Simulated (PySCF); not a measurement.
# C4H9GeN: a tour of settings

Which settings matter for C4H9GeN (`N[C@H]1C=C[CH2][GeH2]1`), and how do bad ones show?

The runs use PySCF 2.14.0, with density-fitted response routines of our own; the level of theory stands in each step. All values are computed, except where a source is named. Atoms are numbered from 0 throughout.

### 1 The molecule as given

15 atoms, charge 0, multiplicity 1; geometry from: GFN2-xTB.

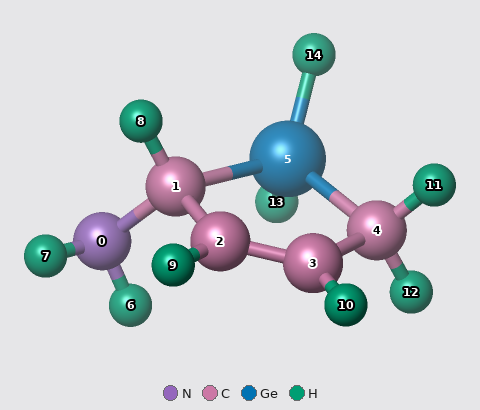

As it starts; nitrogen purple, carbon pink, germanium blue, hydrogen teal, atoms numbered.

### 2 NMR shieldings: PBE0/pcSseg-1

The job: settings as JSON, then the geometry in Å.

```
{"job": {"kind": "nmr", "xc": "PBE0", "basis": "pcSseg-1", "pop": true, "scf": {"level_shift": 0.1}}, "charge": 0, "multiplicity": 1}
N      1.937980     0.410757     0.911973
C      1.081707     0.232286    -0.257571
C      0.466554    -1.139131    -0.343739
C     -0.845838    -1.294201    -0.275775
C     -1.757530    -0.107908    -0.170794
Ge    -0.509047     1.438228    -0.152460
H      1.415529     0.160140     1.746926
H      2.740471    -0.211910     0.864672
H      1.699776     0.421405    -1.140135
H      1.139252    -1.984625    -0.409549
H     -1.303533    -2.275001    -0.297897
H     -2.439424    -0.088561    -1.022599
H     -2.377012    -0.186627     0.724813
H     -0.545482     2.253109     1.108122
H     -0.707818     2.380030    -1.307900
```

With the program's defaults for keys left out, this is: GIAO PBE0/pcSseg-1 NMR shielding, non-relativistic, gas phase.

Started as:

```sh
$ OMP_NUM_THREADS=1 python probes_run.py task.json out
```

This one command runs all jobs of the session in turn.

Log:

```text
final grid: 117216 points
cycle   1  E = -2288.7307293116  dE =  7.605e-03  |g| = 8.691e-01  |ddm| = 3.566e+00
cycle   2  E = -2288.7383333768  dE = -7.604e-03  |g| = 7.894e-01  |ddm| = 8.535e-01
cycle   3  E = -2288.7988845372  dE = -6.055e-02  |g| = 4.775e-02  |ddm| = 3.998e-01
cycle   4  E = -2288.7991079566  dE = -2.234e-04  |g| = 2.426e-02  |ddm| = 6.062e-02
cycle   5  E = -2288.7992522055  dE = -1.442e-04  |g| = 3.578e-03  |ddm| = 1.963e-02
cycle   6  E = -2288.7992545644  dE = -2.359e-06  |g| = 7.826e-04  |ddm| = 4.781e-03
cycle   7  E = -2288.7992547053  dE = -1.410e-07  |g| = 3.163e-04  |ddm| = 1.268e-03
cycle   8  E = -2288.7992547326  dE = -2.725e-08  |g| = 6.049e-05  |ddm| = 3.823e-04
cycle   9  E = -2288.7992547340  dE = -1.449e-09  |g| = 2.053e-05  |ddm| = 1.301e-04
cycle  10  E = -2288.7992547342  dE = -1.987e-10  |g| = 8.707e-06  |ddm| = 4.831e-05
level shift removed, Fock matrix diagonalised once more
converged SCF energy = -2288.7992547342

GIAO shielding tensors (ppm)
atom      isotropic    diamagn.    paramagn.     s11        s22        s33       span
  0 N      212.271     315.110    -102.839    186.319    214.012    236.481     50.162
  1 C      134.135     247.014    -112.879    106.767    141.907    153.731     46.964
  2 C       39.676     255.912    -216.237    -67.783     59.108    127.701    195.483
  3 C       49.647     254.836    -205.189    -51.771     59.757    140.953    192.724
  4 C      169.289     251.068     -81.779    154.183    159.727    193.957     39.774
  5 Ge    1457.751    2753.884   -1296.133   1360.929   1438.307   1574.017    213.088
  6 H       31.344      32.180      -0.836     24.314     31.600     38.118     13.805
  7 H       30.491      30.984      -0.493     23.365     27.237     40.872     17.507
  8 H       27.998      30.900      -2.902     24.582     26.371     33.041      8.459
  9 H       25.701      32.275      -6.574     23.806     26.354     26.944      3.139
 10 H       25.675      30.766      -5.092     22.829     26.941     27.254      4.425
 11 H       29.936      29.494       0.443     24.703     27.218     37.888     13.185
 12 H       29.777      29.796      -0.019     24.914     27.075     37.343     12.429
 13 H       27.730      28.889      -1.158     21.552     22.450     39.189     17.637
 14 H       27.352      28.746      -1.394     21.007     21.593     39.456     18.449
```

Run time: 31 s. Hardware: 1 thread of Arm Neoverse V1, shared host; peak memory 0.76 GiB.

The references, computed at this level on geometries of the same kind, shield at (ppm): 1H TMS 31.72, 13C TMS 186.9, 15N NH3 267.7, 73Ge GeMe4 1331. Their shielding less the atom's gives the shift. The references are single molecules in the gas phase, so shifts against H2O, NH3, PH3, H3PO4 or CFCl3 are not on the usual liquid scales and can be off by tens of ppm. Atoms listed in one row are averaged.

```csv
atoms,environment,σ (ppm),δ (ppm)
C2,alkene CH,39.7,147.2
C3,alkene CH,49.6,137.3
C1,allylic sp3 CH bonded to Ge and N,134.1,52.8
C4,allylic sp3 CH2 bonded to Ge,169.3,17.6
H10,hydrogen on an alkene CH,25.67,6.04
H9,hydrogen on an alkene CH,25.70,6.02
H14,"hydrogen on a germanium bonded to 2 C, in a 5-membered ring",27.35,4.36
H13,"hydrogen on a germanium bonded to 2 C, in a 5-membered ring",27.73,3.99
H8,hydrogen on an allylic sp3 CH bonded to Ge and N,28.00,3.72
H12,hydrogen on an allylic sp3 CH2 bonded to Ge,29.78,1.94
H11,hydrogen on an allylic sp3 CH2 bonded to Ge,29.94,1.78
"H6, H7",hydrogen on an amine nitrogen,30.92,0.80
N0,amine nitrogen,212.3,55.5
Ge5,"germanium bonded to 2 C, 2 H, in a 5-membered ring",1458,-127
```

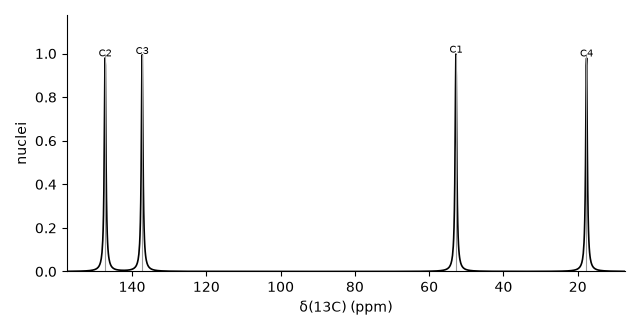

13C lines at the computed shifts, without couplings. Lines are broadened to a width of 0.52 ppm (Lorentzian).

The run also stored atomic charges by several schemes (e):

```csv
atoms,Mulliken,IAO,Hirshfeld,ESP fit
N0,-0.40,-0.56,-0.24,-1.05
C1,-0.33,-0.23,-0.06,0.46
C2,-0.09,-0.19,-0.07,-0.56
C3,-0.15,-0.15,-0.05,0.01
C4,-0.44,-0.52,-0.16,-0.23
Ge5,0.50,0.61,0.34,0.19
```

ESP fit charges:

N0 -1.05; C1 0.46; C2 -0.56; C3 0.01; C4 -0.23; Ge5 0.19; H6 0.39; H7 0.38; H8 0.04; H9 0.20; H10 0.09; H11 0.09; H12 0.09; H13 -0.03; H14 -0.07

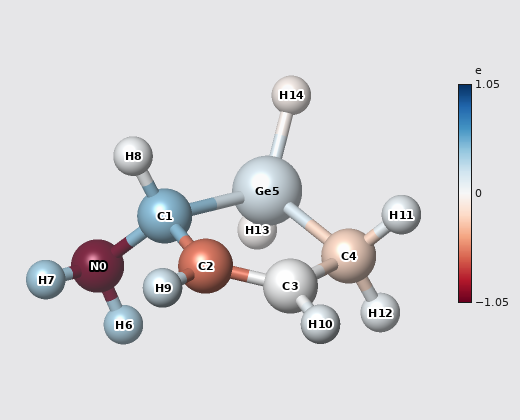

ESP fit charges, as colours on the atoms.

Mayer bond orders: N0–C1 0.98, C1–C2 0.95, C2–C3 1.89, C3–C4 1.00, C4–Ge5 0.93, Ge5–C1 0.87.

Ring of atoms C1, C2, C3, C4, Ge5: NICS(0) -2.9, NICS(1) -3.4, NICS(1)zz -1.8 ppm (means of both faces).

The fields below are evaluated on a grid from the run's orbitals.

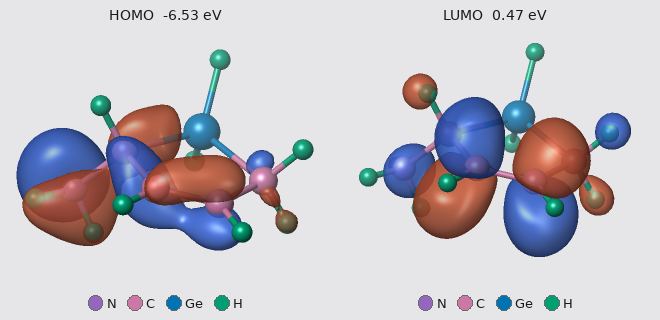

Frontier orbitals at PBE0/pcSseg-1; each surface holds 70 % of the orbital's density, blue and red mark the sign.

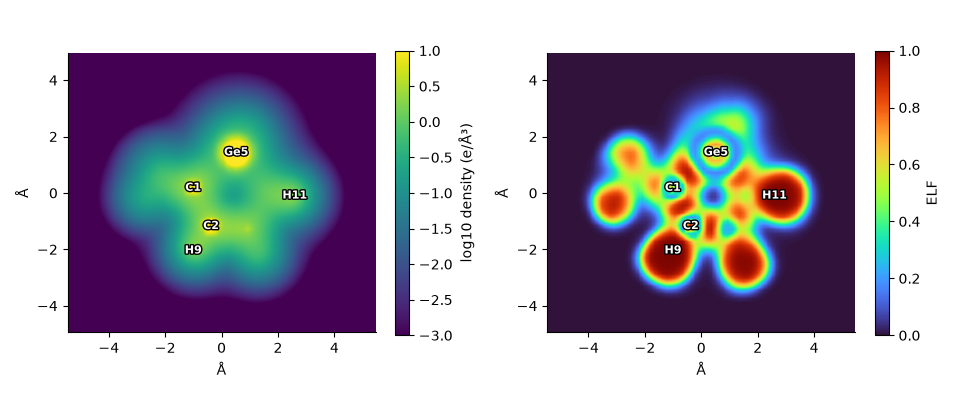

Density (left) and ELF (right) in a plane through or near 5 of the atoms.

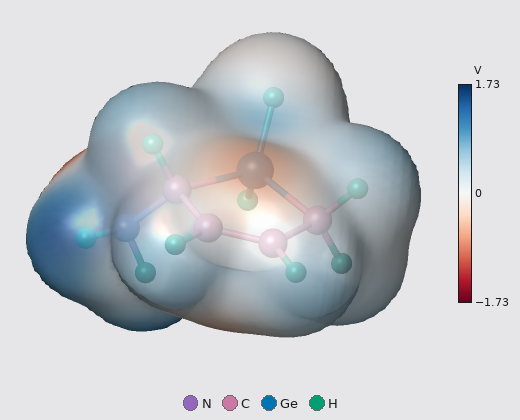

Electrostatic potential on the surface of density 0.002 e/bohr³; red is low, blue high. It runs from -1.73 V near N0 to 1.19 V near H7.

### 3 NMR shieldings: PBE0/pcSseg-0 in tetrahydrofuran

Same as in step 2 but for these lines:

```diff
@@ -1,2 +1,2 @@
-{"job": {"kind": "nmr", "xc": "PBE0", "basis": "pcSseg-1", "pop": true, "scf": {"level_shift": 0.1}}, "charge": 0, "multiplicity": 1}
+{"job": {"kind": "nmr", "xc": "PBE0", "basis": "pcSseg-0", "solvent": "tetrahydrofuran", "pop": true}, "charge": 0, "multiplicity": 1}
 N      1.937980     0.410757     0.911973
```

Level: GIAO PBE0/pcSseg-0 NMR shielding, non-relativistic, IEF-PCM tetrahydrofuran.

Log:

```text
coarse grid: 55504 points
cycle   1  E = -2286.1545884895  dE = -4.290e-01  |g| = 3.556e-01  |ddm| = 4.056e+00
cycle   2  E = -2286.1553778230  dE = -7.893e-04  |g| = 3.493e-01  |ddm| = 8.003e-01
cycle   3  E = -2286.1839464139  dE = -2.857e-02  |g| = 3.786e-02  |ddm| = 4.302e-01
cycle   4  E = -2286.1842119151  dE = -2.655e-04  |g| = 1.482e-02  |ddm| = 5.909e-02
cycle   5  E = -2286.1842647251  dE = -5.281e-05  |g| = 3.038e-03  |ddm| = 2.255e-02
cycle   6  E = -2286.1842665009  dE = -1.776e-06  |g| = 1.513e-03  |ddm| = 5.621e-03
final grid: 117216 points
cycle   7  E = -2286.1842150855  dE =  8.003e-07  |g| = 2.361e-03  |ddm| = 4.800e-03
cycle   8  E = -2286.1842127348  dE =  2.351e-06  |g| = 3.828e-03  |ddm| = 6.675e-03
cycle   9  E = -2286.1842165138  dE = -3.779e-06  |g| = 1.653e-04  |ddm| = 4.158e-03
cycle  10  E = -2286.1842165206  dE = -6.801e-09  |g| = 1.548e-05  |ddm| = 2.111e-04
cycle  11  E = -2286.1842165207  dE = -5.912e-11  |g| = 2.793e-06  |ddm| = 2.838e-05
converged SCF energy = -2286.1842165207

GIAO shielding tensors (ppm)
atom      isotropic    diamagn.    paramagn.     s11        s22        s33       span
  0 N      226.256     317.727     -91.471    196.334    234.715    247.719     51.385
  1 C      142.452     246.036    -103.584    110.597    152.085    164.674     54.077
  2 C       46.009     257.670    -211.661    -61.851     61.236    138.642    200.493
  3 C       53.209     257.407    -204.198    -51.260     59.115    151.771    203.031
  4 C      178.628     251.253     -72.624    161.480    168.382    206.022     44.542
  5 Ge    1646.220    2740.927   -1094.707   1524.193   1612.816   1801.651    277.458
  6 H       33.118      30.473       2.645     25.411     33.349     40.593     15.182
  7 H       32.482      31.479       1.003     24.957     28.621     43.869     18.912
  8 H       29.396      31.631      -2.234     25.722     27.557     34.910      9.188
  9 H       27.475      30.592      -3.117     26.030     27.615     28.780      2.750
 10 H       27.414      29.776      -2.362     24.933     27.584     29.725      4.792
 11 H       31.418      31.288       0.129     25.836     28.454     39.964     14.128
 12 H       31.199      30.763       0.436     25.948     28.249     39.399     13.451
 13 H       28.637      28.857      -0.220     22.069     23.651     40.192     18.123
 14 H       28.375      28.960      -0.585     21.848     22.654     40.622     18.774
```

Wall time 9.4 s (1 thread of Arm Neoverse V1, shared host); peak memory 0.61 GiB.

Key values: σ C2 46.0, C3 53.2, C1 142.5, C4 178.6, H10 27.41, H9 27.47 ppm.

### 4 Indirect couplings: PBE0/def2-SVPD

Same as in step 3 but for these lines:

```diff
@@ -1,2 +1,2 @@
-{"job": {"kind": "nmr", "xc": "PBE0", "basis": "pcSseg-0", "solvent": "tetrahydrofuran", "pop": true}, "charge": 0, "multiplicity": 1}
+{"job": {"kind": "j", "xc": "PBE0", "basis": "def2-SVPD", "scf": {"guess": "huckel"}}, "charge": 0, "multiplicity": 1}
 N      1.937980     0.410757     0.911973
```

Method: PBE0/def2-SVPD indirect spin-spin coupling, non-relativistic, gas phase.

Log:

```text
final grid: 117216 points
cycle   1  E = -2287.2793229832  dE = -9.510e-01  |g| = 2.216e+00  |ddm| = 1.011e+01
cycle   2  E = -2279.0932703944  dE =  8.186e+00  |g| = 4.668e+00  |ddm| = 1.522e+02
cycle   3  E = -2288.4598240069  dE = -9.367e+00  |g| = 7.371e-01  |ddm| = 1.527e+02
cycle   4  E = -2288.5847004328  dE = -1.249e-01  |g| = 4.889e-01  |ddm| = 4.539e+00
cycle   5  E = -2288.6397268869  dE = -5.503e-02  |g| = 1.709e-01  |ddm| = 1.226e+00
cycle   6  E = -2288.6468008196  dE = -7.074e-03  |g| = 5.665e-02  |ddm| = 3.846e-01
cycle   7  E = -2288.6475622176  dE = -7.614e-04  |g| = 1.252e-02  |ddm| = 1.253e-01
cycle   8  E = -2288.6475950489  dE = -3.283e-05  |g| = 4.970e-03  |ddm| = 3.468e-02
cycle   9  E = -2288.6476004459  dE = -5.397e-06  |g| = 1.164e-03  |ddm| = 1.342e-02
cycle  10  E = -2288.6476007205  dE = -2.746e-07  |g| = 2.735e-04  |ddm| = 3.497e-03
cycle  11  E = -2288.6476007406  dE = -2.011e-08  |g| = 7.676e-05  |ddm| = 9.898e-04
cycle  12  E = -2288.6476007417  dE = -1.086e-09  |g| = 2.349e-05  |ddm| = 1.965e-04
cycle  13  E = -2288.6476007418  dE = -1.305e-10  |g| = 5.644e-06  |ddm| = 5.382e-05
converged SCF energy = -2288.6476007418

Indirect spin-spin couplings (Hz)
  i      j    bonds     total        FC       PSO       DSO        SD
  0 N    1 C    1    -13.366   -12.578    -0.101    -0.120    -0.566
  0 N    2 C    2      1.130     0.711     0.373    -0.015     0.061
  0 N    3 C    3     -1.376    -1.425    -0.073     0.018     0.105
  0 N    4 C    3     -0.435    -0.481     0.018     0.026     0.002
  0 N    6 H    1    -79.019   -76.226    -2.408    -0.356    -0.029
  0 N    7 H    1    -78.135   -75.320    -2.453    -0.320    -0.043
  0 N    8 H    2     -0.022     0.215    -0.222    -0.004    -0.011
  0 N    9 H    3     -0.819    -0.843     0.010     0.012     0.003
  0 N   10 H    4      0.305     0.331    -0.099     0.122    -0.049
  0 N   11 H    4     -0.832    -0.936    -0.078     0.176     0.006
  0 N   13 H    3     -2.476    -2.419    -0.016    -0.058     0.016
  0 N   14 H    3     -3.273    -3.479    -0.044     0.252    -0.003
  1 C    2 C    1     92.784    93.626    -1.187     0.345         -
  1 C    3 C    2      3.199     3.391    -0.242     0.050         -
  1 C    4 C    2     14.137    14.350    -0.233     0.020         -
  1 C    6 H    2     -5.437    -5.713     0.265     0.012         -
  1 C    7 H    2     -5.606    -5.898     0.409    -0.116         -
  1 C    8 H    1    178.796   176.836     0.493     1.467         -
  1 C    9 H    2      2.162     2.128     0.017     0.018         -
  1 C   10 H    3     12.258    12.357     0.255    -0.353         -
  1 C   11 H    3     -0.436    -0.220     0.096    -0.311         -
  1 C   12 H    3     -0.596    -0.358     0.074    -0.312         -
  1 C   13 H    2      3.653     4.246    -0.005    -0.588         -
  1 C   14 H    2      7.841     8.524    -0.031    -0.653         -
  2 C    3 C    1    191.427   199.868    -8.692     0.251         -
  2 C    4 C    2      0.308     0.606    -0.329     0.032         -
  2 C    6 H    3      2.554     2.412    -0.092     0.234         -
  2 C    7 H    3      1.460     1.416    -0.057     0.100         -
  2 C    8 H    2     -9.550    -9.585    -0.095     0.130         -
  2 C    9 H    1    197.240   196.205    -0.026     1.062         -
  2 C   10 H    2     -3.203    -1.617    -1.240    -0.346         -
  2 C   11 H    3     11.012    11.168     0.119    -0.276         -
  2 C   12 H    3     10.922    11.085     0.128    -0.290         -
  2 C   13 H    3      0.840     1.388     0.079    -0.627         -
  2 C   14 H    3      2.926     3.475     0.063    -0.611         -
  3 C    4 C    1     89.336    90.149    -1.113     0.300         -
  3 C    6 H    4     -0.438    -0.503    -0.005     0.071         -
  3 C    7 H    4     -0.402    -0.366     0.231    -0.266         -
  3 C    8 H    3      9.427     9.574     0.136    -0.283         -
  3 C    9 H    2     -2.043    -0.450    -1.245    -0.347         -
  3 C   10 H    1    198.051   197.035     0.028     0.988         -
  3 C   11 H    2    -13.852   -13.956     0.036     0.068         -
  3 C   12 H    2    -13.382   -13.445     0.000     0.063         -
  3 C   13 H    3      2.253     2.792     0.080    -0.619         -
  3 C   14 H    3      1.622     2.166     0.073    -0.617         -
  4 C    6 H    4      0.215     0.263    -0.046    -0.002         -
  4 C    7 H    4      0.510     0.662     0.207    -0.359         -
  4 C    8 H    3      0.203     0.446     0.110    -0.353         -
  4 C    9 H    3     12.110    12.255     0.251    -0.396         -
  4 C   10 H    2      2.298     2.302     0.090    -0.094         -
  4 C   11 H    1    166.421   164.076     1.143     1.202         -
  4 C   12 H    1    166.681   164.351     1.133     1.197         -
  4 C   13 H    2      6.153     6.801     0.026    -0.674         -
  4 C   14 H    2      5.722     6.357     0.013    -0.648         -
  6 H    7 H    2    -10.690   -10.923     4.008    -3.775         -
  6 H    8 H    3     11.237    11.806     2.602    -3.171         -
  6 H   10 H    5      0.187     0.299     0.459    -0.571         -
  6 H   11 H    5     -0.794    -0.127     0.739    -1.406         -
  6 H   13 H    4      0.950     0.009    -0.647     1.588         -
  6 H   14 H    4     -2.443    -0.018     0.760    -3.185         -
  7 H    8 H    3      3.491     3.088     0.424    -0.022         -
  7 H    9 H    4      0.184    -0.243    -0.685     1.112         -
  7 H   10 H    5     -0.163     0.087     0.769    -1.019         -
  7 H   11 H    5     -0.860    -0.241     0.989    -1.608         -
  7 H   12 H    5     -0.284     0.163     0.819    -1.265         -
  7 H   13 H    4     -0.623    -0.176     1.116    -1.563         -
  7 H   14 H    4      0.678     1.982     0.968    -2.272         -
  8 H    9 H    3      3.592     3.289     0.458    -0.154         -
  8 H   10 H    4     -2.202    -1.792     1.164    -1.573         -
  8 H   11 H    4      0.624     1.202     0.623    -1.201         -
  8 H   12 H    4      1.208     2.220     1.136    -2.149         -
  8 H   13 H    3     -0.480     1.727     0.826    -3.033         -
  8 H   14 H    3      1.603     1.845    -0.088    -0.154         -
  9 H   10 H    3      7.060     7.258     0.173    -0.371         -
  9 H   11 H    4     -3.442    -3.034     1.159    -1.567         -
  9 H   12 H    4     -3.207    -2.800     1.165    -1.572         -
  9 H   13 H    4     -0.357     0.906     0.916    -2.180         -
  9 H   14 H    4     -0.797     0.471     0.860    -2.128         -
 10 H   11 H    3      3.734     3.492     0.566    -0.324         -
 10 H   12 H    3      3.927     3.680     0.528    -0.282         -
 10 H   13 H    4     -0.408     0.840     0.864    -2.112         -
 10 H   14 H    4     -0.783     0.457     0.863    -2.103         -
 11 H   12 H    2    -17.023   -17.619     2.000    -1.404         -
 11 H   13 H    3      0.112     2.433     0.849    -3.170         -
 11 H   14 H    3      2.453     2.527    -0.069    -0.006         -
 12 H   13 H    3      2.019     2.190    -0.049    -0.123         -
 12 H   14 H    3      0.112     2.306     0.845    -3.039         -
 13 H   14 H    2      5.566     9.131     0.685    -4.250         -
```

Wall time 53 s (1 thread of Arm Neoverse V1, shared host); peak memory 0.88 GiB.

This basis has no tight s functions, so the Fermi-contact terms are rough.

Couplings of 1 Hz or more, nine at most for each number of bonds, with means over like pairs (isotopes 13C, 1H, 15N):

```csv
pair,bonds,J (Hz),Fermi contact (Hz),dihedral (°)
C3–H10,1,198.1,197.0,–
C2–H9,1,197.2,196.2,–
C2–C3,1,191.4,199.9,–
C1–H8,1,178.8,176.8,–
C4–H12,1,166.7,164.4,–
C4–H11,1,166.4,164.1,–
C1–C2,1,92.8,93.6,–
C3–C4,1,89.3,90.1,–
N0–H6,1,-78.6,-75.8,–
H11–H12,2,-17.0,-17.6,–
C1–C4,2,14.1,14.3,–
C3–H11,2,-13.9,-14.0,–
C3–H12,2,-13.4,-13.4,–
H6–H7,2,-10.7,-10.9,–
C2–H8,2,-9.6,-9.6,–
C1–H14,2,7.8,8.5,–
C4–H13,2,6.2,6.8,–
C4–H14,2,5.7,6.4,–
C1–H10,3,12.3,12.4,-178
C4–H9,3,12.1,12.3,179
C2–H11,3,11.0,11.2,120
C2–H12,3,10.9,11.1,-123
C3–H8,3,9.4,9.6,-124
H6–H8,3,7.4,7.4,–
H9–H10,3,7.1,7.3,-1
H10–H12,3,3.9,3.7,57
H10–H11,3,3.7,3.5,-60
H9–H11,4,-3.4,-3.0,–
H9–H12,4,-3.2,-2.8,–
H8–H10,4,-2.2,-1.8,–
H8–H12,4,1.2,2.2,–
```

The spin-dipole term was solved for some atoms only; pairs without it lack that part.

The response was solved for the nuclei of C, H, N alone, so couplings that need other nuclei can be missing.

Quadrupole couplings from the field gradients of the same density:

```csv
atom,isotope,eQq/h (MHz),η
Ge5,73Ge,-23.9,0.20
N0,14N,-4.855,0.16
```

Joined with the shifts from before (PBE0/pcSseg-1, unscaled), the couplings predict the line list below for 500 MHz.

1H NMR δ 6.04 (m, 1H), 6.02 (m, 1H), 4.36 (ddd, J = 5.6, 2.5, 1.6 Hz, 1H), 3.99 (dd, J = 5.6, 2.0 Hz, 1H), 3.72 (m, 1H), 1.94 (m, 1H), 1.78 (m, 1H), 0.80 (br s, 2H).

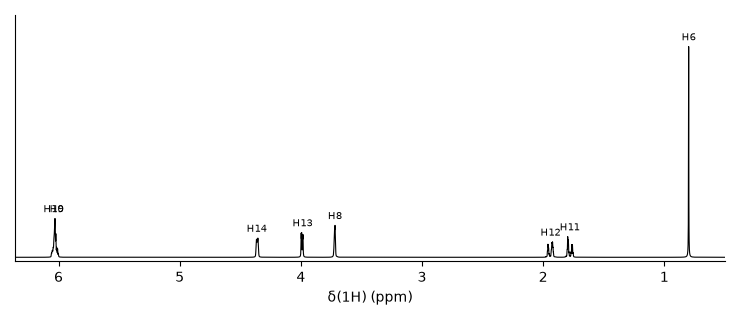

Simulated proton spectrum at 500 MHz, by exact diagonalisation of each spin system; lines 1.2 Hz wide, exchangeable protons uncoupled.

[end of part 1 of 2]
